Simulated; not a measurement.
# Atomic motion in the optical modes of NaF

NaF in the hexagonal space group P6₃/mmc. The arrows show how the atoms move in two of the vibrations at the zone centre; half a period later all arrows turn round. Modes computed with PBEsol by linear response (a plane-wave cutoff of 420 eV and 6 × 6 × 4 k-points), at the computed lattice constants.

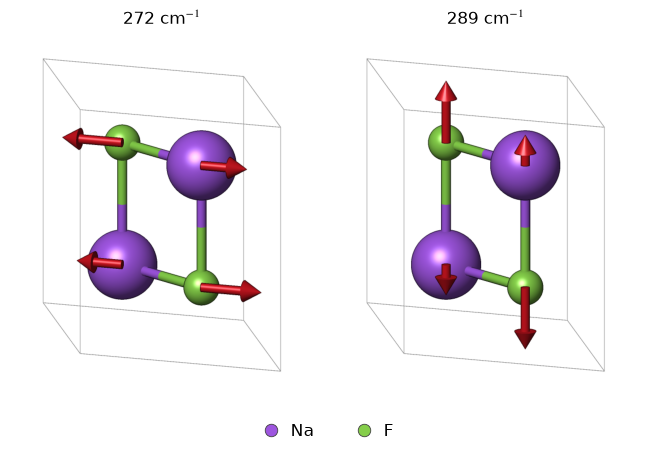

- The mode at 272 cm⁻¹ is twofold, so the motion can also point elsewhere; in it F has 59 % of the kinetic energy. It is seen in Raman scattering.
- The mode at 289 cm⁻¹: F has 77 % of the kinetic energy.

The structure was drawn up for calculations; no measured crystal of this kind stands behind it.

The run (DFPT phonons and Raman tensors, PBEsol, NaF, 4 atoms, k-mesh 6×6×4, cutoff 420 eV) took 2.3 min on 4 threads of Arm Neoverse N1, shared host.
